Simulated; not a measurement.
# C₂H₄Ga: single-point calculation

The run: single-point calculation of C₂H₄Ga, multiplicity 2. Method and program: HF/def2-SVP, UHF.

The geometry was optimised with PBE0/def2-SVP.

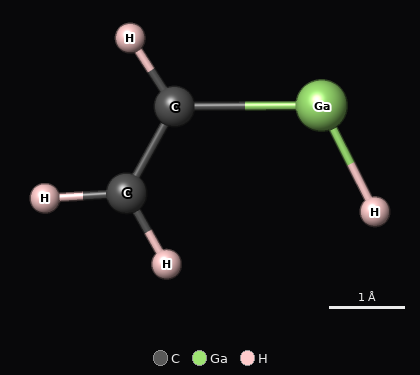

Fig. 1: The structure as given in the input (ball-and-stick view, seen on its broad side). Sticks mark near contacts.

## Input file
```yaml
basis:
  gaussian:
    orbitals: def2-SVP
crystal:
  periodic: [false, false, false]
  atoms:
    - symbol: C
      position_ang: [-0.827552, 1.116909, 0.062216]
    - symbol: C
      position_ang: [0.389185, 0.568795, -0.071086]
    - symbol: Ga
      position_ang: [0.576335, -1.398267, -0.016495]
    - symbol: H
      position_ang: [-1.728972, 0.506551, 0.201568]
    - symbol: H
      position_ang: [-0.991017, 2.203486, 0.039748]
    - symbol: H
      position_ang: [1.251387, 1.233346, -0.207561]
    - symbol: H
      position_ang: [-0.779965, -2.224920, 0.191309]
magnetization:
  spin_polarized: true
  initial_magnetization: 1
hamiltonian:
  xc: hf
```

Run on 1 thread of Arm Neoverse V1, 24 GiB of memory available, shared host.

Launched with:
```bash
dft run input.yaml --threads 1 --pin off --max-ram 3480MiB --events-out events.jsonl --progress --plain --runs-dir runs
```

## Output
```
Functional definition: HF
  name "HF"
  exchange = exact_x
  correlation = 0
822 factors; integrals over basis functions are off by at most 1.4e-3 eV
mean field evaluation 1: about -54446.1904 eV, gradient 1.7e1 eV
mean field evaluation 2: about -54446.2359 eV, gradient 1.7e1 eV
mean field evaluation 4: about -54448.2833 eV, gradient 2.4e0 eV
mean field evaluation 8: about -54448.3523 eV, gradient 1.7e-1 eV
mean field evaluation 16: about -54448.3605 eV, gradient 3.5e-2 eV
mean field evaluation 32: about -54448.3607 eV, gradient 6.1e-5 eV
mean field evaluation 64: about -54448.3294 eV, gradient 2.3e-1 eV
mean field evaluation 96: about -54446.1901 eV, gradient 1.7e1 eV
mean field -54448.36072090 eV, -2000.9403500688 hartree, gradient 2.5e-5 eV, S^2 0.811924; 1 other end points of the search recorded, 0 dependent functions left out
reference -54448.36072090 eV, -2000.9403500688 hartree; 24, 23 occupied and 56, 57 virtual orbitals, 822 factors
Total energy: -54448.36072090 eV, -2000.9403500688 hartree
```

## Results in brief

```tsv
quantity	value
outcome	converged
total energy	−2000.940350 hartree
basis functions	80
⟨S²⟩	0.812
SCF solution under orbital rotations	stable
wall time	4.2 s
peak memory	0.17 GiB
```
